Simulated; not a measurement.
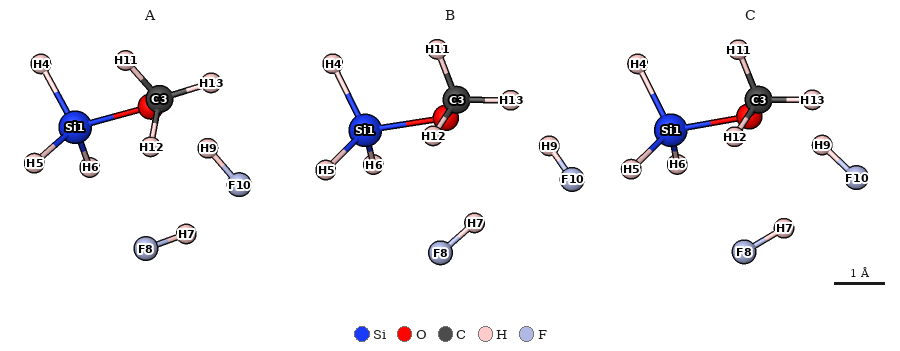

3 geometries from one relaxation of CH8F2OSi, in shuffled order. A ball-and-stick model, seen from a free direction.

The run prepares an end point of a later path (reaction) calculation, from a guessed geometry.

These are results of RKS PBE0-D4/def2-SVP, not measurements. (no spin polarisation; force threshold 0.03 eV/Å; at most 50 steps)

Q: Order the frames from highest to lowest energy.

A: B, C, A. They are steps 0, 3, 12, at +46.6 kJ/mol, +14.6 kJ/mol relative to the last. An H atom moves most after the best rigid fit: 0.86 Å. By element the largest moves are H 0.86 Å, F 0.74 Å, O 0.25 Å, Si 0.22 Å, C 0.09 Å. Some distances before and after: H–O 2.260 → 1.495 Å, F–H 0.911 → 0.974 Å, F–H 0.914 → 0.946 Å, O–Si 1.733 → 1.704 Å. After 11 accepted moves (12 points after the start) the energy has fallen by 46.6 kJ/mol. The largest force component goes from 1 to 0.023 eV/Å. The line search rejected the trial step at point 6 of the run.

Cost: the PBE0-D4/def2-SVP relaxation behind this (13 atoms in its input) took 46 s of wall time on 2 threads of Arm Neoverse V1, with a peak memory of 0.26 GiB. The host was shared, and the program was a development build.
